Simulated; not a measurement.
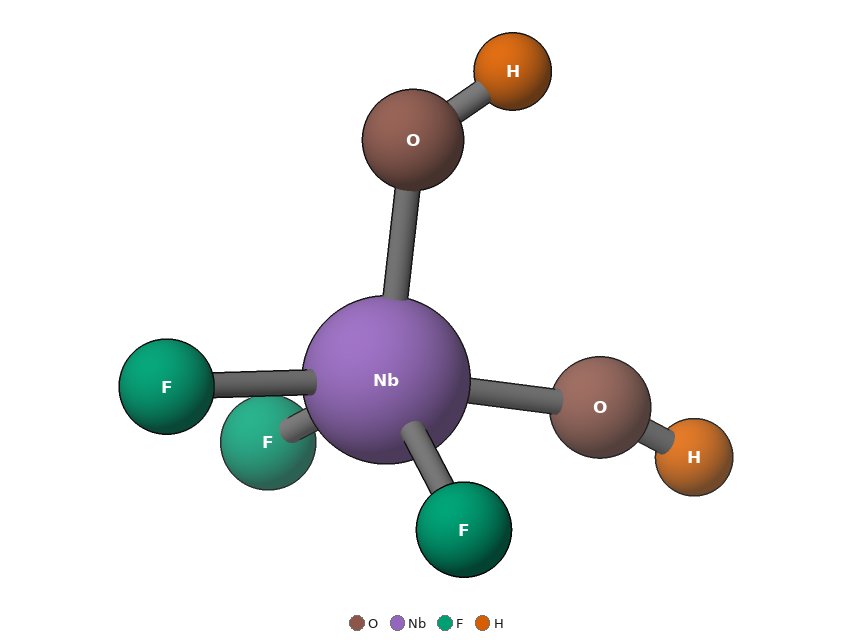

The structure as it stands in the input.

The calculation was set up as follows.

```yaml
crystal:
  periodic: [false, false, false]
  atoms:
    - {symbol: O, position_ang: [-0.311830, -1.073659, 0.991630]}
    - {symbol: Nb, position_ang: [-0.174889, 0.414763, -0.135402]}
    - {symbol: O, position_ang: [1.378040, -0.157191, -0.999449]}
    - {symbol: F, position_ang: [-1.789652, -0.057528, -0.928385]}
    - {symbol: F, position_ang: [-0.270542, 1.984102, -1.150623]}
    - {symbol: F, position_ang: [0.064740, 1.511581, 1.345989]}
    - {symbol: H, position_ang: [-0.642393, -1.700107, 1.631678]}
    - {symbol: H, position_ang: [1.838726, -0.979162, -0.811138]}
basis:
  gaussian: {orbitals: def2-SVP}
hamiltonian: {xc: {name: revPBE}}
md: {timestep: 1 fs, n_steps: 20, ensemble: nve, temperature: 300, initial_velocities: maxwell_boltzmann, seed: 249}
```

Command:

```sh
dft run in.yaml --threads 4 --pin off --events-out ev --progress --plain --max-ram 10444MiB
```

Result (its end):

```
mean field -13823.42576128 eV, -508.0015268724 hartree, gradient 1.2e-5 eV, S^2 0.000000; 1 other end points of the search recorded, 0 dependent functions left out
the calculation of the forces begins
reference -13823.42585501 eV, -508.0015303170 hartree; 29, 29 occupied and 82, 82 virtual orbitals, 1123 factors
md step    20: t =    20.00 fs  T =   186.4 K  F+E_penalty+E_count = -13823.42576128 eV  E_kin = 0.144561 eV  conserved = -13823.28120031 eV  (34 SCF iters)
Total energy: -13823.42585501 eV, -508.0015303170 hartree
Atom 0 at    -0.336478    -1.155691     1.056269 Å, force     0.431529     1.189966    -1.035282 eV/Å
Atom 1 at    -0.168576     0.391744    -0.131702 Å, force    -0.577896     0.172438     0.668554 eV/Å
Atom 2 at     1.426968    -0.103923    -1.084215 Å, force    -0.755409     0.216659     0.457644 eV/Å
Atom 3 at    -1.841767    -0.020864    -0.938930 Å, force     0.606351    -0.014533     0.257506 eV/Å
Atom 4 at    -0.234585     2.000182    -1.140281 Å, force     0.002994    -0.382548     0.038995 eV/Å
Atom 5 at     0.027595     1.599427     1.339273 Å, force     0.006515    -0.817758    -0.399497 eV/Å
Atom 6 at    -0.583582    -1.805711     1.732137 Å, force    -0.049621     0.075837    -0.006427 eV/Å
Atom 7 at     1.817341    -0.945106    -0.802744 Å, force     0.335537    -0.440060     0.018506 eV/Å
Dipole moment:     0.250401    -0.883061     0.392961 e Å
```

The run converged.

Timing: a run of the calculation behind this (8 atoms in its input) took 16 s on 4 threads of Intel Xeon 6975P-C. The host was shared, so the time is rough. The program was a development build.
